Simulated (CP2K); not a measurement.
## Inner-shell spectrum of acetylcyclopropane

Aim: the absorption lines of gas-phase acetylcyclopropane (C K edge), atom by atom, and how they depend on functional, basis and the core-level correction.

Program: CP2K 2026.2. Level of theory: linear-response TDDFT with core-valence separation, all-electron GAPW. Results are calculated unless marked as measured.

### 1. Set-up

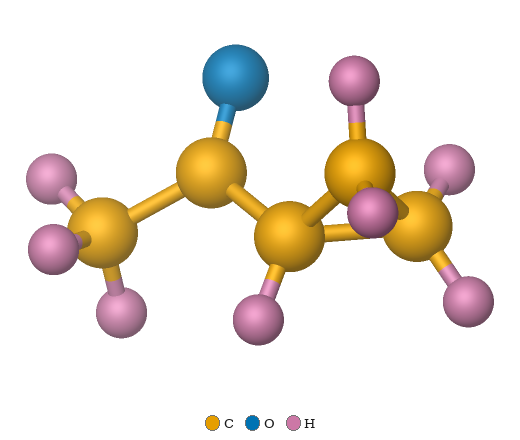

The cell as given, tilted (carbon orange, oxygen blue, hydrogen pink).

Bond lengths: C1–C2 1.502 Å, C2–O3 1.226 Å, C2–C4 1.492 Å, C4–C5 1.510 Å, C4–C6 1.510 Å, C5–C6 1.502 Å, C1–H7 1.093 Å, C1–H8 1.094 Å, C1–H9 1.093 Å, C4–H10 1.087 Å, C5–H11 1.085 Å, C5–H12 1.084 Å, C6–H13 1.085 Å, C6–H14 1.084 Å. Angles: C1–C2–O3 123.0°, C1–C2–C4 115.5°, O3–C2–C4 121.5°, C2–C1–H7 109.7°, C2–C1–H8 109.6°, C2–C1–H9 109.7°, H7–C1–H8 108.8°, H7–C1–H9 110.1°, H8–C1–H9 108.8°, C2–C4–C5 120.1°, C2–C4–C6 120.1°, C2–C4–H10 114.4°, C5–C4–C6 59.6°, C5–C4–H10 115.9°.

### 2. Relaxing the start structure

The start structure is a rough guess, built from the bonding pattern.

Contents of run.inp:

```
&GLOBAL
  PROJECT mol
  RUN_TYPE GEO_OPT
  PRINT_LEVEL LOW
  PREFERRED_DIAG_LIBRARY SCALAPACK
&END GLOBAL
&MOTION
  &GEO_OPT
    OPTIMIZER BFGS
    MAX_ITER 60
    MAX_FORCE 6.0E-4
    MAX_DR 6.0E-3
    RMS_DR 3.0E-3
  &END GEO_OPT
&END MOTION
&FORCE_EVAL
  &DFT
    BASIS_SET_FILE_NAME BASIS_MOLOPT_UZH
    POTENTIAL_FILE_NAME POTENTIAL_UZH
    CHARGE 0
    &MGRID
      CUTOFF 320
      REL_CUTOFF 40
    &END MGRID
    &SCF
      EPS_SCF 1.0E-6
      MAX_SCF 60
    &END SCF
    &XC
      &XC_FUNCTIONAL PBE
      &END XC_FUNCTIONAL
    &END XC
  &END DFT
  &SUBSYS
    &CELL
      ABC 13 13 13
      PERIODIC XYZ
    &END CELL
    &TOPOLOGY
      &CENTER_COORDINATES
      &END CENTER_COORDINATES
    &END TOPOLOGY
    &COORD
      C     2.166800    0.045200   -0.193300
      C     0.841700   -0.389000    0.363800
      O     0.733500   -1.215300    1.262900
      C    -0.355800    0.254300   -0.250800
      C    -1.565600    0.569000    0.596400
      C    -1.633600   -0.531700   -0.423300
      H     2.214800   -0.193400   -1.258800
      H     2.972900   -0.483200    0.323200
      H     2.296000    1.119900   -0.042000
      H    -0.128100    0.968800   -1.037100
      H    -1.551700    0.284400    1.643500
      H    -2.105800    1.486000    0.393200
      H    -1.665200   -1.553400   -0.059200
      H    -2.219900   -0.361500   -1.318500
    &END COORD
    &KIND C
      BASIS_SET TZV2P-MOLOPT-PBE-GTH-q4
      POTENTIAL GTH-PBE-q4
    &END KIND
    &KIND O
      BASIS_SET TZV2P-MOLOPT-PBE-GTH-q6
      POTENTIAL GTH-PBE-q6
    &END KIND
    &KIND H
      BASIS_SET TZV2P-MOLOPT-PBE-GTH-q1
      POTENTIAL GTH-PBE-q1
    &END KIND
  &END SUBSYS
&END FORCE_EVAL
```

Run with:

```console
OMP_NUM_THREADS=2 cp2k.psmp -i run.inp -o run.out
```

Numbers of over 12 decimals in the logs are rounded to 6 here.

Output:

```text
 [... set-up and first SCF ...]
    15 DIIS/Diag.  0.28E-06    1.4     0.00000030       -49.1954097049 -1.27E-11
  *** SCF run converged in    15 steps ***
  Electronic density on regular grids:        -33.9999999657        0.0000000343
  Core density on regular grids:               33.9999999977       -0.0000000023
  Total charge density on r-space grids:        0.0000000320
  Total charge density g-space grids:           0.0000000320
  Overlap energy of the core charge distribution:               3.12222e-06
[...]
Total charge density on r-space grids:        0.0000000547
  Total charge density g-space grids:           0.0000000547
  Overlap energy of the core charge distribution:               2.76395e-06
  Self energy of the core charge distribution:               -119.450676
  Core Hamiltonian energy:                                     36.697700
  Hartree energy:                                              48.632475
  Exchange-correlation energy:                                -15.076862
  Total energy:                                               -49.197360
 ENERGY| Total FORCE_EVAL ( QS ) energy [hartree]            -49.197360
```

The job ended after 6.1 min (2 threads of Arm Neoverse V1, shared host; peak memory 1.2 GiB).

The optimisation converged. Bond lengths (Å): C1–C2 1.515, C2–O3 1.231, C2–C4 1.492, C4–C5 1.529, C4–C6 1.528, C5–C6 1.491, C–H 1.088 to 1.101.

### 3. C K edge, PBEh(45%), aug-cc-pVDZ

One atom of each bonding pattern is excited: C1 (bonded to C and 3 H), C2 (bonded to 2 C and O), C4 (bonded to 3 C and H) and C5 (bonded to 2 C and 2 H), counted 2 times.

Contents of run.inp:

```
&GLOBAL
  PROJECT mol
  RUN_TYPE ENERGY
  PRINT_LEVEL LOW
  PREFERRED_DIAG_LIBRARY SCALAPACK
&END GLOBAL
&FORCE_EVAL
  &DFT
    BASIS_SET_FILE_NAME EMSL_BASIS_SETS
    POTENTIAL_FILE_NAME POTENTIAL
    AUTO_BASIS RI_XAS MEDIUM
    CHARGE 0
    &MGRID
      CUTOFF 300
      REL_CUTOFF 50
      NGRIDS 5
    &END MGRID
    &QS
      METHOD GAPW
    &END QS
    &POISSON
      PERIODIC NONE
      PSOLVER WAVELET
    &END POISSON
    &SCF
      SCF_GUESS ATOMIC
      EPS_SCF 1.0E-07
      MAX_SCF 60
    &END SCF
    &XC
      &XC_FUNCTIONAL
        &HYB_GGA_XC_PBEH
          _BETA 0.45
        &END HYB_GGA_XC_PBEH
      &END XC_FUNCTIONAL
      &HF
        FRACTION 0.45
        &MEMORY
          MAX_MEMORY 4800
        &END MEMORY
      &END HF
    &END XC
    &XAS_TDP
      &DONOR_STATES
        DEFINE_EXCITED BY_INDEX
        ATOM_LIST 1 2 4 5
        STATE_TYPES 1s 1s 1s 1s
        N_SEARCH 6
        LOCALIZE
      &END DONOR_STATES
      TAMM_DANCOFF T
      N_EXCITED 30
      GRID C 150 200
      &KERNEL
        RI_REGION 3
        &XC_FUNCTIONAL
          &HYB_GGA_XC_PBEH
            _BETA 0.45
          &END HYB_GGA_XC_PBEH
        &END XC_FUNCTIONAL
        &EXACT_EXCHANGE
          FRACTION 0.45
        &END EXACT_EXCHANGE
      &END KERNEL
    &END XAS_TDP
    &LOCALIZE
    &END LOCALIZE
  &END DFT
  &SUBSYS
    &CELL
      ABC 14 14 14
      PERIODIC NONE
    &END CELL
    &TOPOLOGY
      &CENTER_COORDINATES
      &END CENTER_COORDINATES
    &END TOPOLOGY
    &COORD
      C     2.170660    0.057291   -0.198691
      C     0.816966   -0.364734    0.334170
      O     0.707735   -1.193918    1.237619
      C    -0.376647    0.277236   -0.288601
      C    -1.579499    0.541708    0.616950
      C    -1.653003   -0.556202   -0.389214
      H     2.234726   -0.148542   -1.277797
      H     2.967223   -0.476996    0.329024
      H     2.304683    1.142575   -0.074977
      H    -0.187158    0.996444   -1.084428
      H    -1.442932    0.255867    1.658790
      H    -2.134666    1.460948    0.438792
      H    -1.567098   -1.577238   -0.020790
      H    -2.260988   -0.414437   -1.280846
    &END COORD
    &KIND C
      BASIS_SET aug-cc-pVDZ
      POTENTIAL ALL
    &END KIND
    &KIND O
      BASIS_SET aug-cc-pVDZ
      POTENTIAL ALL
    &END KIND
    &KIND H
      BASIS_SET aug-cc-pVDZ
      POTENTIAL ALL
    &END KIND
  &END SUBSYS
&END FORCE_EVAL
```

Output:

```text
[banner, memory and clock lines left out]
 [... set-up lines ...]
 [... banner ...]
 TOTAL NUMBERS AND MAXIMUM NUMBERS
  Total number of            - Atomic kinds:                                   3
                             - Atoms:                                         14
                             - Shell sets:                                    88
                             - Shells:                                        94
                             - Primitive Cartesian functions:                158
                             - Cartesian basis functions:                    222
                             - Spherical basis functions:                    210
  Maximum angular momentum of the orbital basis functions:                     2
 SCF PARAMETERS         Density guess:                                    ATOMIC
                        max_scf:                                              60
                        max_scf_history:                                       0
                        max_diis:                                              4
                        eps_scf:                                        1.00E-07
                        eps_scf_history:                                0.00E+00
                        eps_diis:                                       1.00E-01
                        eps_eigval:                                     1.00E-05
                        level_shift [a.u.]:                             0.000000
                        Mixing method:                           DIRECT_P_MIXING
                        No outer SCF
 Extrapolation method: initial_guess
 Number of electrons:                                                         46
 Number of occupied orbitals:                                                 23
 Number of molecular orbitals:                                                23
 Number of orbital functions:                                                210
 Number of independent orbital functions:                                    210
 SCF WAVEFUNCTION OPTIMIZATION
  Step     Update method      Time    Convergence         Total energy    Change
     1 P_Mix/Diag. 0.40E+00   22.4     1.20460779      -271.9803690959 -2.72E+02
     2 P_Mix/Diag. 0.40E+00    4.7     0.66962010      -271.0611025711  9.19E-01
     3 P_Mix/Diag. 0.40E+00    4.7     0.38758271      -270.6603075462  4.01E-01
     4 P_Mix/Diag. 0.40E+00    4.6     0.22230236      -270.4776426222  1.83E-01
     5 P_Mix/Diag. 0.40E+00    4.6     0.12717164      -270.3894989675  8.81E-02
     6 P_Mix/Diag. 0.40E+00    4.6     0.07225178      -270.3445553008  4.49E-02
     7 DIIS/Diag.  0.27E-02    4.6     0.04864621      -270.3205386243  2.40E-02
     8 DIIS/Diag.  0.81E-03    4.6     0.00197224      -270.2889341021  3.16E-02
     9 DIIS/Diag.  0.14E-02    4.6     0.00390693      -270.2889279079  6.19E-06
    10 DIIS/Diag.  0.23E-03    4.7     0.00026000      -270.2889362205 -8.31E-06
    11 DIIS/Diag.  0.16E-03    4.7     0.00021043      -270.2889363541 -1.34E-07
    12 DIIS/Diag.  0.22E-04    4.5     0.00001208      -270.2889363773 -2.31E-08
    13 DIIS/Diag.  0.20E-04    4.5     0.00000984      -270.2889363775 -2.12E-10
    14 DIIS/Diag.  0.19E-05    4.5     0.00000164      -270.2889363776 -1.40E-10
    15 DIIS/Diag.  0.68E-06    4.6     0.00000148      -270.2889363776 -4.77E-12
    16 DIIS/Diag.  0.14E-06    4.6     0.00000011      -270.2889363776 -6.82E-13
    17 DIIS/Diag.  0.77E-07    4.6     0.00000004      -270.2889363776 -1.14E-13
  *** SCF run converged in    17 steps ***
  Electronic density on regular grids:        -34.7953558998       11.2046441002
  Core density on regular grids:               46.0000000000       -0.0000000000
  Hard and soft densities (Lebedev):         -247.0459034846     -235.8412589094
  Total Rho_soft + Rho1_hard - Rho1_soft      -46.0000004751
  Total charge density (r-space):              -0.0000004751
  Total Rho_soft + Rho0_soft (g-space):        -0.0000005548
  Overlap energy of the core charge distribution:               8.23293e-06
  Self energy of the core charge distribution:               -229.757645
  Core Hamiltonian energy:                                    -39.272451
  Hartree energy:                                              85.130704
  Exchange-correlation energy:                                 -9.205691
  Hartree-Fock Exchange energy:                               -16.631816
  GAPW| Exc from hard and soft atomic rho1:                   -12.560616
  GAPW| local Eh = 1 center integrals:                        -47.991429
  Total energy:                                              -270.288936
  !===========================================================================!
  !                              XAS TDP                                      !
  !    Starting TDDFPT driven X-rays absorption spectroscopy calculations     !
  !===========================================================================!
  # Create and initialize the XAS_TDP environment
 LOCALIZE| The spread relative to a set of orbitals is computed
 LOCALIZE| Orbitals to be localized: Those with index between          1 and        6
 LOCALIZE| Spread defined by the Berry phase operator
 LOCALIZE| Optimal unitary transformation generated by Jacobi algorithm
  XAS_TDP| Reference calculation: Restricted Closed-Shell Kohn-Sham
  XAS_TDP| Tamm-Dancoff Approximation (TDA): On
  XAS_TDP| Transition Dipole Representation: VELOCITY
  XAS_TDP| EPS_PGF_XAS: 1.0E-05 (= EPS_PGF_ORB)
  XAS_TDP| EPS_FILTER: 1.0E-10
  XAS_TDP| Radial Grid(s) Info: Kind,  na,  nr
                                   C, 150, 200
  XAS_TDP| RI Region's Radius:  3.00 Ang
  XAS_TDP| XC Kernel Functional(s) used for the kernel:
 [... set-up lines ...]
  XAS_TDP| Exact Exchange Kernel: Yes
  EXACT_EXCHANGE| Scale: 0.450
  EXACT_EXCHANGE| Potential : Coulomb
  EXACT_EXCHANGE| EPS_SCREENING: 1.0E-08
  XAS_TDP| Overlap matrix occupation:  1.00
  # Localizing core orbitals for better identification
    Spread Functional     sum_in -w_i ln(|z_in|^2)    sum_in w_i(1-|z_in|^2)
                          sum_in w_i(1-|z_in|^2)/n
    Initial Spread (Berry) :                 4.3659863373        4.2589625192
                                             0.7098270865
    Localization by iterative Jacobi rotation
    Localization  for spin   1 converged in      2 iterations
    Spread Functional     sum_in -w_i ln(|z_in|^2)    sum_in w_i(1-|z_in|^2)
                          sum_in w_i(1-|z_in|^2)/n
    Total Spread (Berry) :                   0.5456483301        0.5451663179
                                             0.0908610530
  # Diagonalize localized MOs wrt the KS matrix in the subspace of each excited
    atom for better donor state identification.
  # Assign the relevant subset of the    6  lowest energy MOs to excited atoms
                    Associated    Associated        Distance to   MO spread (Ang^2)
  Spin  MO index    atom index     atom kind    MO center (Ang)   -w_i ln(|z_ij|^2)
     1         2             2             C          8.689E-05           2.755E-02
     1         3             4             C          7.996E-05           2.757E-02
     1         4             5             C          9.680E-05           2.757E-02
     1         6             1             C          2.045E-05           2.757E-02
  # Integrating the xc kernel on the atomic grids ...
      Excited atom, natoms in RI_REGION:
                 1                    8
                 2                   12
                 4                   13
                 5                   10
  # Computing the RI 3-center Coulomb integrals ...
  # Computing the RI 3-center Exchange integrals for batch    1(/   2) of 2 atoms of kind: C
  # Start of calculations for donor state of type 1s for atom   2 of kind C
    The following localized MO(s) have been associated with the donor state(s)
    based on the overlap with the components of a minimal STO basis:
                                             Spin   MO index     overlap(sum)
                                                1          2          0.99169
    The next best overlap for spin 1 is 0.00000 for MO with index    1
    Mulliken population analysis retricted to the associated MO(s) yields:
                                                  Spin  MO index     charge
                                                     1         2      0.992
    Calculations done:
    First singlet XAS excitation energy (eV):                281.978317
  # Start of calculations for donor state of type 1s for atom   4 of kind C
    The following localized MO(s) have been associated with the donor state(s)
    based on the overlap with the components of a minimal STO basis:
                                             Spin   MO index     overlap(sum)
                                                1          3          0.98820
    The next best overlap for spin 1 is 0.00000 for MO with index    1
    Mulliken population analysis retricted to the associated MO(s) yields:
                                                  Spin  MO index     charge
                                                     1         3      0.988
    Calculations done:
    First singlet XAS excitation energy (eV):                283.115818
  # Computing the RI 3-center Exchange integrals for batch    2(/   2) of 2 atoms of kind: C
  # Start of calculations for donor state of type 1s for atom   1 of kind C
    The following localized MO(s) have been associated with the donor state(s)
    based on the overlap with the components of a minimal STO basis:
                                             Spin   MO index     overlap(sum)
                                                1          6          0.99010
    The next best overlap for spin 1 is 0.00000 for MO with index    1
    Mulliken population analysis retricted to the associated MO(s) yields:
                                                  Spin  MO index     charge
                                                     1         6      0.990
    Calculations done:
    First singlet XAS excitation energy (eV):                282.940924
  # Start of calculations for donor state of type 1s for atom   5 of kind C
    The following localized MO(s) have been associated with the donor state(s)
    based on the overlap with the components of a minimal STO basis:
                                             Spin   MO index     overlap(sum)
                                                1          4          0.99164
    The next best overlap for spin 1 is 0.00000 for MO with index    1
    Mulliken population analysis retricted to the associated MO(s) yields:
                                                  Spin  MO index     charge
                                                     1         4      0.991
    Calculations done:
    First singlet XAS excitation energy (eV):                283.352695
  !===========================================================================!
  !     End of TDDFPT driven X-rays absorption spectroscopy calculations      !
  !===========================================================================!
 ENERGY| Total FORCE_EVAL ( QS ) energy [hartree]           -270.288936
```

It took 2 min on 2 threads; peak memory 2.6 GiB.

210 basis functions. The leading line of an atom is its first one with 35 % of the strongest within 2.5 eV of its lowest line over the strength cut. The first lines with a strength over 0.0015, states within 0.01 eV together:

```
                               atom  energy (eV)  states  strength, one atom
           C1 (bonded to C and 3 H)       283.85       1              0.0069
                                          284.61       1              0.0223
                                          284.81       1              0.0160
                                          285.27       1              0.0074
                                          285.53       1              0.0018
                                          285.67       1              0.0021
                                          285.90       1              0.0045
           C2 (bonded to 2 C and O)       281.98       1              0.0712
                                          288.25       1              0.0046
                                          288.36       1              0.0023
                                          289.10       1              0.0050
                                          289.75       1              0.0019
                                          289.90       1              0.0042
                                          290.19       1              0.0040
           C4 (bonded to 3 C and H)       284.27       1              0.0125
                                          285.30       1              0.0017
                                          285.45       1              0.0045
                                          285.88       1              0.0427
                                          286.41       1              0.0060
                                          286.73       1              0.0089
                                          287.38       1              0.0024
C5 (bonded to 2 C and 2 H), 2 alike       283.35       1              0.0245
                                          284.26       1              0.0091
                                          284.89       1              0.0084
                                          285.25       1              0.0057
                                          286.04       1              0.0033
                                          286.14       1              0.0132
                                          286.31       1              0.0075
```

On this uncorrected scale the thresholds (GW2X ionisation energy less its shift, from the run below) lie at C1 286.0, C2 288.5, C4 286.4 and C5 286.3 eV; lines above them are discretised continuum.

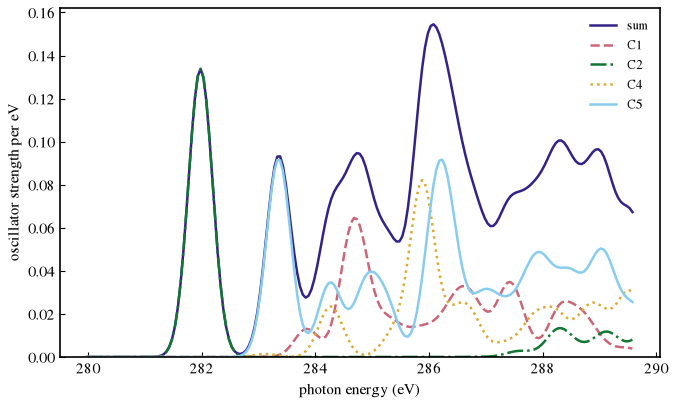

The C K spectrum of all atoms, Gaussian full width 0.5 eV.

(Part 1 of 3 ends here.)

[Banner, clock and machine lines of the logs are left out without a mark of their own.]

[Logs are printed without paths, hosts, clocks, repeated set-up lines and the standing remarks that a program may print on its own settings, such as how far it seeks lower states.]

[Hosts, paths, dates, database ids (printed as entryN), source tags and the programs' standing remarks are cut or masked in the printed files.]
